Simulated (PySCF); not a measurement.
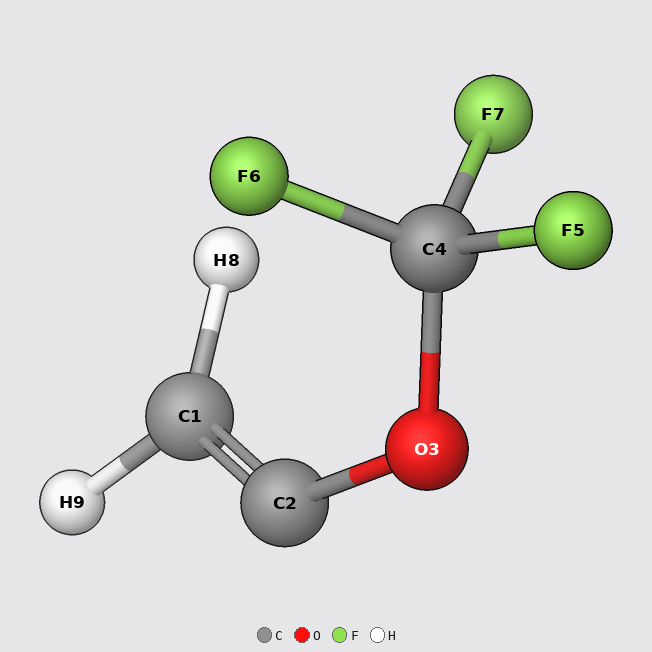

The species is neutral and a spin doublet. The geometry was computed by an optimisation with GFN2-xTB. No frequency run is at hand to confirm it as a minimum. Computed with UKS B3LYP, pcH-1 on C F H O, non-relativistic (PySCF 2.14.0). Fermi-contact and spin-dipolar terms alone, no spin-orbit part.

Question. Which nucleus has the largest dipolar (anisotropic) hyperfine coupling?

Answer. 13C at C2: principal values −80.6, −56.1, 136.7 MHz.

List the isotropic and dipolar parts for the nuclei with the largest dipolar parts, one of each equivalent set.

```json
{"atom": "C2", "isotope": "13C", "a_iso (MHz)": "523.9", "dipolar part (MHz)": "−80.6, −56.1, 136.7"}
{"atom": "F7", "isotope": "19F", "a_iso (MHz)": "29.8", "dipolar part (MHz)": "−13.6, −11.5, 25.1"}
{"atom": "O3", "isotope": "17O", "a_iso (MHz)": "−142.1", "dipolar part (MHz)": "−21.9, 9.7, 12.1"}
{"atom": "C1", "isotope": "13C", "a_iso (MHz)": "46.0", "dipolar part (MHz)": "−21.0, −0.9, 21.8"}
{"atom": "F5", "isotope": "19F", "a_iso (MHz)": "9.4", "dipolar part (MHz)": "−9.1, −8.9, 18.0"}
{"atom": "H9", "isotope": "1H", "a_iso (MHz)": "72.9", "dipolar part (MHz)": "−8.6, −5.5, 14.1"}
{"atom": "C4", "isotope": "13C", "a_iso (MHz)": "56.4", "dipolar part (MHz)": "−5.1, −4.2, 9.2"}
{"atom": "H8", "isotope": "1H", "a_iso (MHz)": "155.9", "dipolar part (MHz)": "−5.8, −1.0, 6.8"}
```

The PySCF run behind this (9 atoms in its input) took 32 s of wall time on one thread of Arm Neoverse V1, with a peak memory of 0.68 GiB. The host was shared with other jobs.
